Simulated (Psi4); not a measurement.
**C5H10 (1-pentene): TPSS/6-31G(d) (spherical functions)**

What is the vertical singlet–triplet gap of C5H10 (1-pentene) at TPSS/6-31G* (spherical functions)? 

The results are computed with Psi4 1.11.

## Step 1: The molecule

The species is C5H10 (15 atoms), meant as a singlet with charge 0. SMILES: `C=CCCC`. The coordinates come from a PBE0-D4/def2-TZVP relaxation. This is one conformer, not always the lowest.

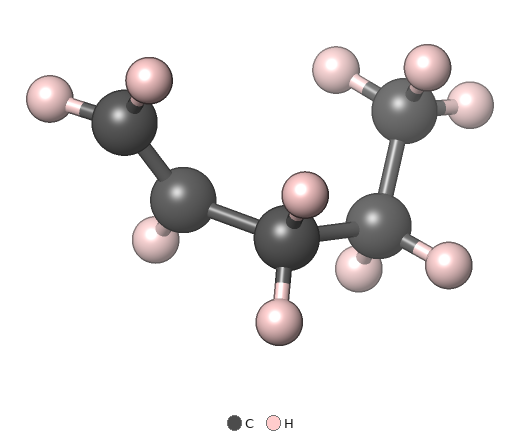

Viewed from a chosen angle; carbon dark grey, hydrogen pink.

## Step 2: Energy and forces at TPSS/6-31G(d) (spherical functions)

File c5h10.dat:

```
memory 1600 MB

molecule geom {
  C     -0.88023443     2.82495158     3.10160749
  C     -0.20163378     0.47148667     2.57683054
  C      1.76368139    -0.28553762     0.70222223
  C      0.72338716    -1.95870113    -1.41200336
  C     -1.16539410    -0.60679106    -3.09707215
  H     -2.32870950     3.24390387     4.48791057
  H      0.00075589     4.42347091     2.16335847
  H     -1.14366225    -1.07525416     3.55778737
  H      3.26620263    -1.31978473     1.68620262
  H      2.63579000     1.40709007    -0.11017103
  H      2.30527690    -2.65090781    -2.55094130
  H     -0.15968186    -3.63469923    -0.57428777
  H     -0.29800981     1.03141252    -4.01207754
  H     -2.78205480     0.07766774    -2.01085757
  H     -1.87536421    -1.85382133    -4.58088510
  units au
  symmetry c1
}

set {
  reference rks
  puream true
  e_convergence 1e-09
  d_convergence 1e-08
  scf_type pk
  dft_radial_points 99
  dft_spherical_points 590
}

e, wfn = gradient('tpss/6-31G*', return_wfn=True)
oeprop(wfn, 'LOWDIN_CHARGES', 'QUADRUPOLE', 'MULLIKEN_CHARGES')
```

Started as:

```sh
psi4 -n 1 c5h10.dat c5h10.out
```

c5h10.out:

```text
[...]
  Running in c1 symmetry.
[...]
  Nuclear repulsion =  174.111530670141377
[...]
  Multiplicity = 1
[...]
  Nalpha       = 20
  Nbeta        = 20
[...]
    Number of basis functions: 90
[...]
   @RKS iter   1:  -196.04055097157416   -2.22708e-01   1.06451e-02 ADIIS/DIIS
[...]
   @RKS iter  12:  -196.56148719571004   -1.70530e-13   3.97887e-09 DIIS
[...]
    Orbital Energies [Eh]
    ---------------------
    Doubly Occupied:
       1A     -9.987883     2A     -9.987723     3A     -9.986612
       4A     -9.977967     5A     -9.974560     6A     -0.744655
       7A     -0.688837     8A     -0.621838     9A     -0.541632
      10A     -0.501370    11A     -0.415786    12A     -0.408566
      13A     -0.394432    14A     -0.358821    15A     -0.341565
      16A     -0.311235    17A     -0.304556    18A     -0.291693
      19A     -0.283636    20A     -0.217847
[...]
  @RKS Final Energy:  -196.56148719571004
   => Energetics <=
    Nuclear Repulsion Energy =            174.1115306701413772
    One-Electron Energy =                -607.4037473110860219
    Two-Electron Energy =                 267.6913722275558030
    DFT Exchange-Correlation Energy =     -30.9606427823212300
    Empirical Dispersion Energy =           0.0000000000000000
    VV10 Nonlocal Energy =                  0.0000000000000000
    Total Energy =                       -196.5614871957100434
[...]
  -Total Gradient:
     Atom            X                  Y                   Z
    ------   -----------------  -----------------  -----------------
       1        0.003902807919    -0.012895931256    -0.002926942473
       2        0.000323111140     0.011309039274    -0.001383297081
       3       -0.005458146126    -0.001752474213    -0.001458658628
       4       -0.001737183580     0.005959346227     0.001515996201
       5        0.003856772774    -0.002298587960     0.003478415172
       6        0.002690944971    -0.001895462874    -0.002510642787
       7       -0.001002277274    -0.003484932917     0.001013055323
       8        0.001383969860     0.003033792514    -0.001667691184
       9       -0.003522361820     0.002280113584    -0.001664597967
      10       -0.001984922194    -0.003020992391     0.001629127180
      11       -0.003165625587     0.001463109476     0.002464510207
      12        0.001763661919     0.003336175635    -0.001488135584
[...]
 Multipole Moments:
 ------------------------------------------------------------------------------------
     Multipole            Electronic (a.u.)      Nuclear  (a.u.)        Total (a.u.)
 ------------------------------------------------------------------------------------
 L = 1.  Multiply by 2.5417464519 to convert [e a0] to [Debye]
 Dipole X            :          0.4245211           -0.3648838            0.0596373
 Dipole Y            :          0.4153206           -0.5274200           -0.1120994
 Dipole Z            :          2.3701460           -2.4155692           -0.0454232
 Magnitude           :                                                    0.1348560
 L = 2.  Multiply by 1.3450342976 to convert [e a0^2] to [Debye ang]
 Quadrupole XX       :       -100.4461081           75.8518609          -24.5942472
 Quadrupole XY       :         32.3577744          -32.3273393            0.0304352
[...]
  Mulliken Charges: (a.u.)
   Center  Symbol    Alpha    Beta     Spin     Total
       1     C     3.18136  3.18136  0.00000 -0.36272
       2     C     3.02411  3.02411  0.00000 -0.04823
       3     C     3.15990  3.15990  0.00000 -0.31979
       4     C     3.13863  3.13863  0.00000 -0.27726
       5     C     3.23094  3.23094  0.00000 -0.46188
       6     H     0.42678  0.42678  0.00000  0.14645
       7     H     0.42834  0.42834  0.00000  0.14331
       8     H     0.43286  0.43286  0.00000  0.13429
       9     H     0.42342  0.42342  0.00000  0.15316
      10     H     0.42680  0.42680  0.00000  0.14639
      11     H     0.42751  0.42751  0.00000  0.14497
[...]
```

Wall time 59 s (1 thread of AMD EPYC 9R45 (Zen 5), shared host); peak memory 1 GiB.

## Step 3: The triplet

File calc.py:

```python
import psi4

psi4.set_memory('1600 MB')
psi4.set_num_threads(1)
psi4.core.set_output_file('c5h10.out', False)

mol = psi4.geometry("""
0 3
C     -0.465800     1.494900     1.641300
C     -0.106700     0.249500     1.363600
C      0.933300    -0.151100     0.371600
C      0.382800    -1.036500    -0.747200
C     -0.616700    -0.321100    -1.638900
H     -1.232300     1.716600     2.374900
H      0.000400     2.340800     1.144800
H     -0.605200    -0.569000     1.882700
H      1.728400    -0.698400     0.892300
H      1.394800     0.744600    -0.058300
H      1.219900    -1.402800    -1.349900
H     -0.084500    -1.923400    -0.303900
H     -0.157700     0.545800    -2.123100
H     -1.472200     0.041100    -1.064100
H     -0.992400    -0.981000    -2.424100
symmetry c1
""")

psi4.set_options({
    'basis': '6-31G*',
    'reference': 'uks',
    'puream': True,
    'e_convergence': 1e-09,
    'd_convergence': 1e-08,
    'scf_type': 'pk',
    'dft_radial_points': 99,
    'dft_spherical_points': 590,
    'maxiter': 200,
})

e, wfn = psi4.gradient('tpss', molecule=mol, return_wfn=True)
psi4.oeprop(wfn, 'WIBERG_LOWDIN_INDICES', 'DIPOLE', 'LOWDIN_CHARGES')
print('gradient / Eh bohr^-1')
print(e.np.round(6))
print(f'energy = {wfn.energy():.10f} Eh')
```

Started as:

```sh
python calc.py
```

c5h10.out:

```text
[...]
  Running in c1 symmetry.
[...]
  Nuclear repulsion =  174.111530566750531
[...]
  Multiplicity = 3
[...]
  Nalpha       = 21
  Nbeta        = 19
[...]
    Number of basis functions: 90
[...]
   @UKS iter   1:  -195.88222038623124   -6.43775e-02   1.05461e-02 ADIIS/DIIS
[...]
   @UKS iter  14:  -196.39716237394975   -4.77485e-12   8.72820e-09 DIIS
[...]
   @S^2 Observed:                2.008452071E+00
[...]
    Orbital Energies [Eh]
    ---------------------
    Alpha Occupied:
       1A     -9.988043     2A     -9.986708     3A     -9.984905
       4A     -9.980244     5A     -9.976381     6A     -0.756792
       7A     -0.704696     8A     -0.627950     9A     -0.544996
      10A     -0.506861    11A     -0.423416    12A     -0.411531
      13A     -0.399676    14A     -0.362856    15A     -0.345414
      16A     -0.314781    17A     -0.311949    18A     -0.293226
      19A     -0.283958    20A     -0.267319    21A     -0.054679
    Alpha Virtual:
      22A      0.091140    23A      0.104190    24A      0.115070
      25A      0.135254    26A      0.145661    27A      0.155980
[...]
  @UKS Final Energy:  -196.39716237394975
   => Energetics <=
    Nuclear Repulsion Energy =            174.1115305667505311
    One-Electron Energy =                -607.1469281050157178
    Two-Electron Energy =                 267.6656936160870828
    DFT Exchange-Correlation Energy =     -31.0274584517716150
    Empirical Dispersion Energy =           0.0000000000000000
    VV10 Nonlocal Energy =                  0.0000000000000000
    Total Energy =                       -196.3971623739497545
[...]
  -Total Gradient:
     Atom            X                  Y                   Z
    ------   -----------------  -----------------  -----------------
       1        0.053108204057    -0.194694231358    -0.041650205708
       2       -0.052132920462     0.197263118869     0.040467396373
       3        0.005528869130    -0.009130632870    -0.010626806653
       4       -0.002212353798     0.009299254958     0.004116369807
       5        0.002851094164    -0.003058415493     0.003487421254
       6        0.001786255356    -0.003921177612    -0.001571807449
       7        0.000827739873    -0.004255262407    -0.000283492681
       8       -0.000277271555     0.003527790633     0.000030387446
       9       -0.007695840567     0.005120921103    -0.000660660603
      10       -0.002795297254    -0.003088158481     0.002376926223
      11       -0.003958066631     0.002215306507     0.003622102941
      12        0.001457107965     0.002512741572    -0.001903435610
[...]
 Multipole Moments:
 ------------------------------------------------------------------------------------
     Multipole            Electronic (a.u.)      Nuclear  (a.u.)        Total (a.u.)
 ------------------------------------------------------------------------------------
 L = 1.  Multiply by 2.5417464519 to convert [e a0] to [Debye]
 Dipole X            :          0.4025804           -0.3648838            0.0376966
 Dipole Y            :          0.4467709           -0.5274200           -0.0806491
 Dipole Z            :          2.3731873           -2.4155692           -0.0423819
 Magnitude           :                                                    0.0985978
[...]
```

Standard output:

```text
gradient / Eh bohr^-1
[[ 5.31080e-02 -1.94694e-01 -4.16500e-02]
 [-5.21330e-02  1.97263e-01  4.04670e-02]
 [ 5.52900e-03 -9.13100e-03 -1.06270e-02]
 [-2.21200e-03  9.29900e-03  4.11600e-03]
 [ 2.85100e-03 -3.05800e-03  3.48700e-03]
 [ 1.78600e-03 -3.92100e-03 -1.57200e-03]
 [ 8.28000e-04 -4.25500e-03 -2.83000e-04]
 [-2.77000e-04  3.52800e-03  3.00000e-05]
 [-7.69600e-03  5.12100e-03 -6.61000e-04]
 [-2.79500e-03 -3.08800e-03  2.37700e-03]
 [-3.95800e-03  2.21500e-03  3.62200e-03]
 [ 1.45700e-03  2.51300e-03 -1.90300e-03]
 [-1.67800e-03 -3.24700e-03  2.27500e-03]
 [ 3.68600e-03 -1.04600e-03 -2.84100e-03]
 [ 1.51100e-03  2.49400e-03  3.15400e-03]]
energy = -196.3971623739 Eh
```

Run time: 1.9 min. Hardware: 1 thread of AMD EPYC 9R45 (Zen 5), shared host; peak memory 1 GiB.

## Step 4: Outcome

At TPSS/6-31G* (spherical functions):

| quantity | value |
| --- | --- |
| singlet: total energy | -196.56149 Eh |
| singlet: dipole moment | 0.34 D |
| singlet: HOMO energy | -5.93 eV |
| singlet: LUMO energy | 0.06 eV |
| singlet: HOMO–LUMO gap | 5.99 eV |
| singlet: largest force on an atom | 0.709 eV/Å |
| triplet: total energy | -196.39716 Eh |
| triplet: dipole moment | 0.25 D |
| triplet: HOMO energy (highest over α and β) | -1.49 eV |
| triplet: ⟨S²⟩ | 2.008 |
| triplet: largest force on an atom | 10.696 eV/Å |
| vertical energy of the triplet above the singlet | 4.472 eV |

**Reading.** At this shape the triplet lies 4.47 eV (103 kcal/mol) above the singlet. The largest force (singlet) is 0.71 eV/Å: the shape isn't a stationary point for this species at this level.
